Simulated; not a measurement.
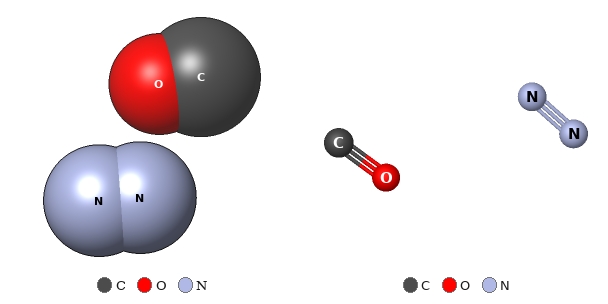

The same structure drawn twice, from different directions.

The geometry was computed by an optimisation with PBE0-D4/def2-TZVP. No frequency run is at hand to confirm it as a minimum.

Q: Give the formula.

A: CN2O, 4 atoms: 1 carbon, 2 nitrogen and 1 oxygen. Judged by distances it falls into 2 fragments: CO, N2.

Q: How many bonds of each kind are drawn?

A: 1 C–O, 1 N–N.

Q: Give a SMILES string for it.

A: N#N.[C-]#[O+]

Cost: the PBE0-D4/def2-TZVP relaxation behind this (4 atoms in its input) took 38 s (wall time) on 2 threads (processor not recorded). The program was a development build.
